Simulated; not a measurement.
# Layer-resolved density of states of 1T-MnI₂ bilayer

The density of states of 1T-MnI₂ bilayer, projected onto the atoms of each layer (PBEsol+U-D3(BJ), 12 × 12 k-points in the plane). Symbols along the top name the layers, the dashed line is the valence edge. The brightest or darkest 1 % of values share one colour.

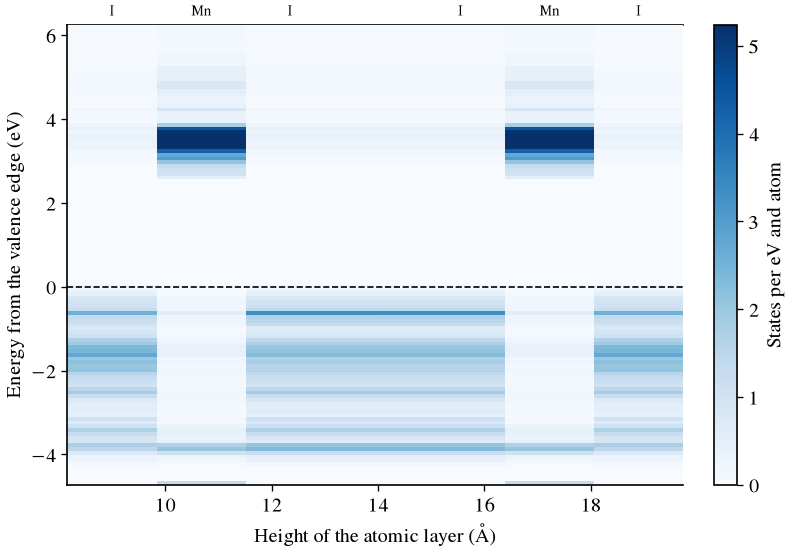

On this mesh of k-points the gap is 2.56 eV, and no layer has states in it. In the top 1 eV of the valence band the I layers at 12.3 and 15.5 Å have the most states per atom (1.14 per eV), in the lowest 1 eV of the conduction band the Mn layers at 10.7 and 17.2 Å (3.00). Spin–orbit coupling is left out. The sheet is a model: the run doesn't tell whether it can be made.

Unless a measurement is named, the values are calculated.

Measured cost: 1.7 min on 4 threads of Arm Neoverse V1, shared host (SCF, bands and DOS, PBEsol+U-D3(BJ), spin-polarised, MnI2, 6 atoms, k-mesh 12×12×1, cutoff 420 eV).
